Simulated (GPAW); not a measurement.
# STM contrast on 1T-BiSBr monolayer

Aim: Tersoff-Hamann images of 1T-BiSBr monolayer at several biases.

Method: GPAW, PAW setups; layer in a repeated cell with vacuum, relaxation of atoms and in-plane cell, in the first sound run; inputs show where later runs differ, in GPAW 26.7.0.

### 1. Starting point

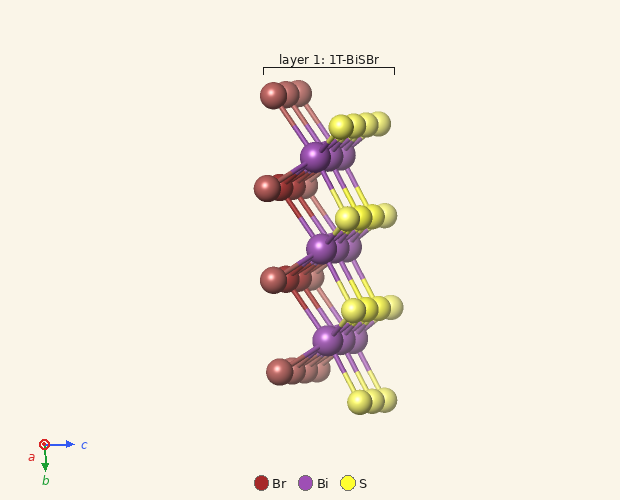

The starting structure, seen from the side, with the c axis across the page (bromine red, bismuth purple, sulfur yellow). 2×2×1 cells are drawn. Some periodic images of atoms are drawn too.

The cell holds 3 atoms: 1 Br, 1 Bi and 1 S. Cell: a = 4.156 Å, b = 4.156 Å, c = 16.900 Å, α = 90.0°, β = 90.0°, γ = 120.0°. Vacuum lies along c.

As a file:

```cif
data_structure
_symmetry_space_group_name_H-M 'P 1'
_symmetry_Int_Tables_number 1
_cell_length_a 4.1562
_cell_length_b 4.1562
_cell_length_c 16.9001
_cell_angle_alpha 90.000
_cell_angle_beta 90.000
_cell_angle_gamma 120.000
_cell_volume 252.83
loop_
_atom_site_label
_atom_site_type_symbol
_atom_site_fract_x
_atom_site_fract_y
_atom_site_fract_z
_atom_site_occupancy
Br1 Br 0.66667 0.33333 0.41420 1
Bi2 Bi 0.00000 0.00000 0.51149 1
S3 S 0.33333 0.66667 0.58580 1
```

### 2. Relaxing the atoms

Forces are removed first; all later runs use this geometry.

Input file run.py:

```python
import json
import numpy as np
from ase import Atoms
from ase.filters import FrechetCellFilter
from ase.optimize import BFGS
from gpaw import GPAW, PW

slab = Atoms(
    ['Br', 'Bi', 'S'],
    positions=[
        [2.07813, 1.19981, 7.00000],
        [0.00000, 0.00000, 8.64422],
        [-0.00000, 2.39961, 9.90007]],
    cell=[[4.15625, 0.0, 0.0], [-2.07812, 3.59942, 0.0], [0.0, 0.0, 16.9001]],
    pbc=[True, True, True])

slab.calc = GPAW(mode=PW(600), xc='PBE', kpts={'size': (9, 9, 1), 'gamma': True},
                 occupations={'name': 'fermi-dirac', 'width': 0.05}, nbands='160%',
                 convergence={'density': 1e-05}, maxiter=200,
                 symmetry={'tolerance': 1e-3}, txt='slab.txt')
result = {}
# The in-plane cell is free; stress needs a cell that repeats along all three vectors
path = []
opt = BFGS(FrechetCellFilter(slab, mask=[1, 1, 0, 0, 0, 1]), maxstep=0.2)
opt.attach(lambda: path.append((slab.get_potential_energy(), slab.positions.tolist(), slab.get_forces().tolist())))
result['relaxed'] = bool(opt.run(fmax=0.02, steps=45))
result['path'] = path
result['cell'] = slab.cell.tolist()
print('in-plane lattice', slab.cell.cellpar().round(4)[[0, 1, 5]])
energy = slab.get_potential_energy()
fermi = slab.calc.get_fermi_level()
v = slab.calc.get_electrostatic_potential().mean((0, 1)) - fermi
n = slab.calc.get_pseudo_density().mean((0, 1))
L = slab.cell[2, 2]
z = np.arange(len(v)) * L / len(v)
low, high = slab.positions[:, 2].min(), slab.positions[:, 2].max()
below, above = np.interp([low - 4.8, high + 4.8], z, v)
slopes = [np.interp(x, z, np.gradient(v, z)) for x in (low - 4.8, high + 4.8)]
eps = np.array([[slab.calc.get_eigenvalues(k, s) for k in range(len(slab.calc.get_ibz_k_points()))]
                for s in range(slab.calc.get_number_of_spins())]) - fermi
top, bottom = eps[eps < 0].max(), eps[eps > 0].min()
dipole = slab.get_dipole_moment()[2]
print(f'energy {energy:.4f} eV, Fermi level {fermi:.4f} eV, dipole {dipole:.5f} e A')
print(f'potential 4.8 A off the faces, from the Fermi level: lower {below:.4f} eV, upper {above:.4f} eV')
print(f'slope of the potential there: lower {slopes[0]:.5f}, upper {slopes[1]:.5f} eV/A')
print(f'nearest levels on the mesh: {top:.4f} and {bottom:.4f} eV')
print('magnetic moment', round(slab.get_magnetic_moment(), 3))
result.update(energy=energy, fermi=fermi, dipole=dipole, below=below, above=above, slopes=slopes, edges=[top, bottom],
              z=z.tolist(), v=v.tolist(), n=n.tolist(), positions=slab.positions.tolist(),
              forces=slab.get_forces(apply_constraint=False).tolist(), moments=slab.get_magnetic_moments().tolist())
json.dump(result, open('result.json', 'w'))
```

The run is started by

```sh
OMP_NUM_THREADS=1 OPENBLAS_NUM_THREADS=1 python run.py
```

What it wrote:

```text
Step          Energy          fmax
BFGS:    0      -11.757880        1.490516
BFGS:    1      -11.817673        1.253654
BFGS:    2      -11.952997        0.334718
BFGS:    3      -11.960098        0.257096
BFGS:    4      -11.966557        0.318066
BFGS:    5      -11.978697        0.356018
BFGS:    6      -11.994618        0.308477
BFGS:    7      -12.006927        0.171450
BFGS:    8      -12.011578        0.051077
BFGS:    9      -12.011955        0.009690
in-plane lattice [  4.1036   4.1036 119.9999]
energy -12.0120 eV, Fermi level -2.1485 eV, dipole 0.00257 e A
potential 4.8 A off the faces, from the Fermi level: lower 5.6947 eV, upper 5.6873 eV
slope of the potential there: lower 0.00185, upper 0.00191 eV/A
nearest levels on the mesh: -0.9323 and 0.8244 eV
magnetic moment 0.0
```

It took 8 min on 1 thread of Arm Neoverse V1, shared host; peak memory 0.38 GiB.

Numbers from this step:

```
dipole along the normal                    : 0.002574 e·Å
levels nearest the Fermi level on the mesh : -0.9323, 0.8244 eV from the Fermi level
```

Table of electrostatic potential energy of an electron (without an applied field's), less the Fermi level, planar mean by z:

```csv
z (Å),"electrostatic potential energy of an electron (without an applied field's), less the Fermi level, planar mean (eV)"
0,5.69
1,5.69
2,5.69
3,5.70
4,5.69
5,5.55
6,2.16
7,-6.95
8,-3.54
9,-12.1
10,-10.1
11,3.68
12,5.59
13,5.68
14,5.69
15,5.69
16,5.69
```

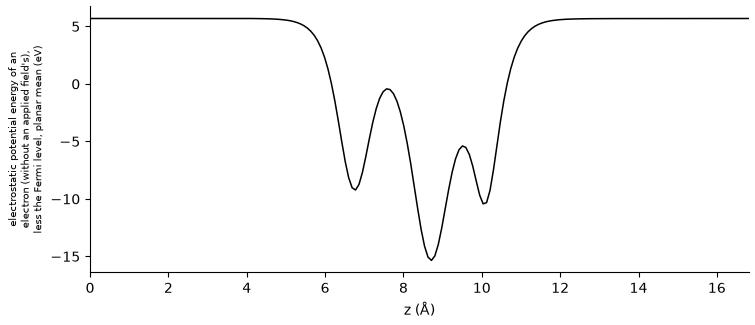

Electrostatic potential energy of an electron (without an applied field's), less the Fermi level, planar mean, plotted against z.

Pseudo valence density, planar mean against z:

```csv
z (Å),"pseudo valence density, planar mean (e/Å³)"
3,1.4e-5
4,3.5e-4
5,0.00861
6,0.170
7,0.291
8,0.263
9,0.711
10,0.282
11,0.101
12,0.00485
13,2.3e-4
14,1.1e-5
```

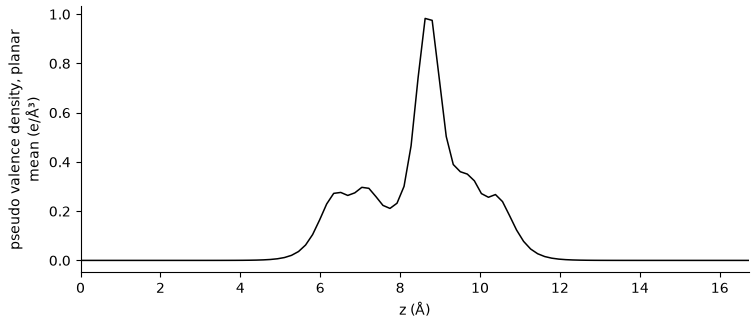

Pseudo valence density, planar mean, plotted against z.

The relaxation lowered the energy of the cell by 0.254 eV (energies extrapolated to zero smearing; the optimiser's log prints free energies). The largest force left on a free atom is 0.0097 eV/Å.

### 3. The slab's potential

With the geometry fixed, the planar mean of the potential gives the vacuum level on each side.

This step: GPAW, PAW setups; slab in vacuum (GPAW 26.7.0).

The cell differs from the one that the last finished run ended in (c 16.900 → 17.356 Å).

Input file run.py:

```python
import json
import numpy as np
from ase import Atoms
from ase.dft.stm import STM
from gpaw import GPAW, PW

slab = Atoms(
    ['Br', 'Bi', 'S'],
    positions=[
        [2.05180, 1.18461, 7.00000],
        [0.00000, 0.00000, 8.95797],
        [0.00000, 2.36920, 10.35569]],
    cell=[[4.10358, 0.0, 0.0], [-2.05179, 3.55381, 0.0], [0.0, 0.0, 17.3557]],
    pbc=[True, True, False])

slab.calc = GPAW(mode=PW(400), xc='PBE', kpts={'size': (9, 9, 1), 'gamma': True},
                 occupations={'name': 'fermi-dirac', 'width': 0.05}, nbands='160%',
                 convergence={'density': 1e-05}, maxiter=200,
                 poissonsolver={'dipolelayer': 'xy'},
                 symmetry={'tolerance': 1e-3}, txt='slab.txt')
result = {}
energy = slab.get_potential_energy()
fermi = slab.calc.get_fermi_level()
v = slab.calc.get_electrostatic_potential().mean((0, 1)) - fermi
n = slab.calc.get_pseudo_density().mean((0, 1))
L = slab.cell[2, 2]
z = np.arange(len(v)) * L / len(v)
low, high = slab.positions[:, 2].min(), slab.positions[:, 2].max()
below, above = np.interp([low - 4.8, high + 4.8], z, v)
slopes = [np.interp(x, z, np.gradient(v, z)) for x in (low - 4.8, high + 4.8)]
eps = np.array([[slab.calc.get_eigenvalues(k, s) for k in range(len(slab.calc.get_ibz_k_points()))]
                for s in range(slab.calc.get_number_of_spins())]) - fermi
top, bottom = eps[eps < 0].max(), eps[eps > 0].min()
dipole = slab.get_dipole_moment()[2]
print(f'energy {energy:.4f} eV, Fermi level {fermi:.4f} eV, dipole {dipole:.5f} e A')
print(f'potential 4.8 A off the faces, from the Fermi level: lower {below:.4f} eV, upper {above:.4f} eV')
print(f'slope of the potential there: lower {slopes[0]:.5f}, upper {slopes[1]:.5f} eV/A')
print(f'nearest levels on the mesh: {top:.4f} and {bottom:.4f} eV')
print('magnetic moment', round(slab.get_magnetic_moment(), 3))
result.update(energy=energy, fermi=fermi, dipole=dipole, below=below, above=above, slopes=slopes, edges=[top, bottom],
              z=z.tolist(), v=v.tolist(), n=n.tolist(), positions=slab.positions.tolist(),
              forces=slab.get_forces(apply_constraint=False).tolist(), moments=slab.get_magnetic_moments().tolist())

# Images need the states of the whole zone, up to time reversal
slab.calc = slab.calc.fixed_density(symmetry={'point_group': False}, txt='states.txt', nbands='220%',
                                    convergence={'bands': 'CBM+0.8'})
stm = STM(slab)
result['stm'] = []
for bias in [-0.5, 0.5]:
    height = high + 4.0
    current = stm.get_averaged_current(bias, height)
    x, y, h = stm.scan(bias, current)
    i, f = divmod(height / L * stm.ldos.shape[2], 1)
    I = abs((1 - f) * stm.ldos[:, :, int(i)] + f * stm.ldos[:, :, int(i) + 1])
    print(f'bias {bias} V: mean current at 4.0 A {current:.4e}, corrugation {np.ptp(h):.4f} A')
    result['stm'].append(dict(bias=bias, current=current, h=(h - high).tolist(), I=I.tolist()))
json.dump(result, open('result.json', 'w'))
```

What it wrote:

```text
energy -11.9551 eV, Fermi level -2.2433 eV, dipole 0.00160 e A
potential 4.8 A off the faces, from the Fermi level: lower 5.7038 eV, upper 5.6828 eV
slope of the potential there: lower -0.00006, upper 0.00002 eV/A
nearest levels on the mesh: -0.9316 and 0.8272 eV
magnetic moment 0.0
bias -0.5 V: mean current at 4.0 A 0.0000e+00, corrugation 0.0000 A
bias 0.5 V: mean current at 4.0 A 0.0000e+00, corrugation 0.0000 A
```

The job ended after 84 s (1 thread; peak memory 0.38 GiB).

Numbers from this step:

* dipole along the normal: 0.001596 e·Å
* levels nearest the Fermi level on the mesh: -0.9316, 0.8272 eV from the Fermi level
* upper work function: 5.683 eV
* lower work function: 5.704 eV
* upper ionisation energy: 6.614 eV

The electrostatic potential energy of an electron (without an applied field's), less the Fermi level, planar mean by z:

```csv
z (Å),"electrostatic potential energy of an electron (without an applied field's), less the Fermi level, planar mean (eV)"
0,5.69
2,5.70
4,5.70
6,4.12
8,-0.884
10,-6.87
12,5.48
14,5.68
16,5.68
```

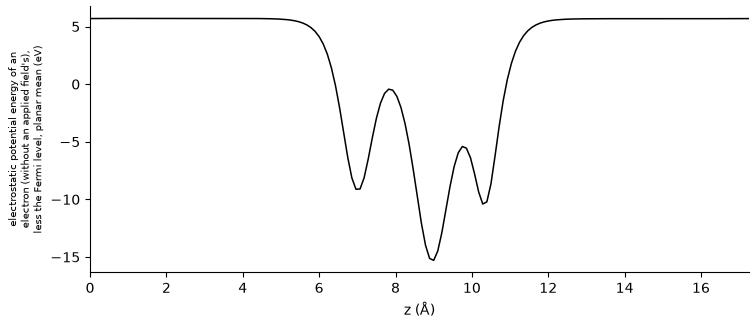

Electrostatic potential energy of an electron (without an applied field's), less the Fermi level, planar mean, plotted against z.

The pseudo valence density, planar mean by z:

```csv
z (Å),"pseudo valence density, planar mean (e/Å³)"
2,0
4,1.6e-4
6,0.0869
8,0.217
10,0.341
12,0.0106
14,2.4e-5
```

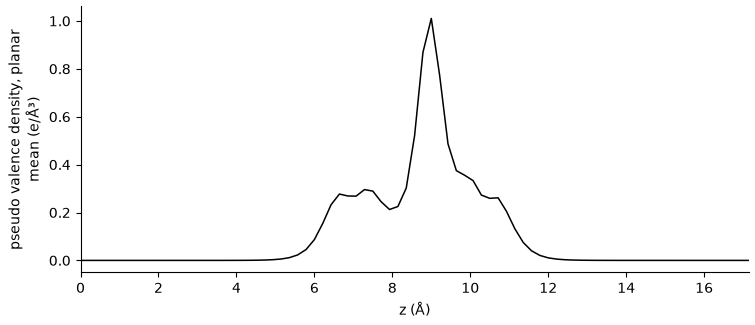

Pseudo valence density, planar mean against z.

The layer is gapped, so the Fermi level lies somewhere inside the gap, set by smearing and numerics, and these work functions are no property of the material; the band edges below the vacuum level are. The potential is flat to 5.6e-5 eV/Å where it is read, so the vacuum is wide enough. At -0.5 and 0.5 V the search found no usable constant-current contour near the set height, since the window lies inside the gap and carries no current, so the printed corrugation is no image; it is left out.

### 4. A changed run

One more run, with changed settings.

Changes to run.py since step 3:

```diff
@@ -3,3 +3,2 @@
 from ase import Atoms
-from ase.dft.stm import STM
 from gpaw import GPAW, PW
@@ -16,4 +15,4 @@
 slab.calc = GPAW(mode=PW(400), xc='PBE', kpts={'size': (9, 9, 1), 'gamma': True},
-                 occupations={'name': 'fermi-dirac', 'width': 0.05}, nbands='160%',
-                 convergence={'density': 1e-05}, maxiter=200,
+                 occupations={'name': 'fermi-dirac', 'width': 2.0}, nbands='160%',
+                 convergence={'density': 1e-05}, maxiter=75,
                  poissonsolver={'dipolelayer': 'xy'},
@@ -42,16 +41,2 @@
               forces=slab.get_forces(apply_constraint=False).tolist(), moments=slab.get_magnetic_moments().tolist())
-
-# Images need the states of the whole zone, up to time reversal
-slab.calc = slab.calc.fixed_density(symmetry={'point_group': False}, txt='states.txt', nbands='220%',
-                                    convergence={'bands': 'CBM+0.8'})
-stm = STM(slab)
-result['stm'] = []
-for bias in [-0.5, 0.5]:
-    height = high + 4.0
-    current = stm.get_averaged_current(bias, height)
-    x, y, h = stm.scan(bias, current)
-    i, f = divmod(height / L * stm.ldos.shape[2], 1)
-    I = abs((1 - f) * stm.ldos[:, :, int(i)] + f * stm.ldos[:, :, int(i) + 1])
-    print(f'bias {bias} V: mean current at 4.0 A {current:.4e}, corrugation {np.ptp(h):.4f} A')
-    result['stm'].append(dict(bias=bias, current=current, h=(h - high).tolist(), I=I.tolist()))
 json.dump(result, open('result.json', 'w'))
```

What it wrote:

```text
energy -10.7895 eV, Fermi level -2.9134 eV, dipole -0.00790 e A
potential 4.8 A off the faces, from the Fermi level: lower 7.2423 eV, upper 7.3496 eV
slope of the potential there: lower -0.21358, upper 0.19862 eV/A
nearest levels on the mesh: -1.6290 and 0.4991 eV
magnetic moment 0.0
```

The job ended after 39 s (1 thread; peak memory 0.21 GiB).

The run finished. A setting was moved off its sound value on purpose, so it serves as a test and not as the result.

The fault put into the input: a smearing of electronvolts (width = 2.0).

The two runs compared:

```csv
quantity,this run,sound run,difference
dipole along the normal (e·Å),-0.0079011,0.0015959,-0.00950
```

### 5. Outcome

```yaml
work_function_upper_and_lower_face_fermi_level_placed_in_the_gap_by_the_smearing: 5.683 and 5.704 eV
ionisation_energy_from_the_upper_face_highest_filled_level_on_the_mesh: 6.61 eV
electron_affinity_from_the_upper_face_lowest_empty_kohn_sham_level_on_the_mesh: 4.86 eV
dipole_along_the_normal: 0.00160 e Å
```

In words: With plane waves and PBE the ionisation energy from the upper face is 6.61 eV and the Kohn-Sham electron affinity 4.86 eV. The levels nearest the Fermi level on the mesh lie 1.76 eV apart, so the slab is gapped there: the smearing puts the Fermi level inside the gap, and from either face the ionisation energy is the work function plus 0.93 eV. Both are Kohn-Sham levels on the mesh, and semilocal gaps are too small, so the affinity tends to come out too large and the ionisation energy too small. With elements this heavy, spin-orbit coupling can move band edges by tenths of an eV. The small printed dipole stands for a step of -20 meV from the lower to the upper face, and the probes find -21 meV; values this small are near the numerical noise of both. The layer's cell and atoms come from the relaxation; spin-orbit coupling and temperature are left out.

[Logs are printed without paths, hosts, clocks, repeated set-up lines and the standing remarks that a program may print on its own settings, such as how far it seeks lower states.]

[Hosts, paths, dates, database ids (printed as entryN), source tags and the programs' standing remarks are cut or masked in the printed files.]
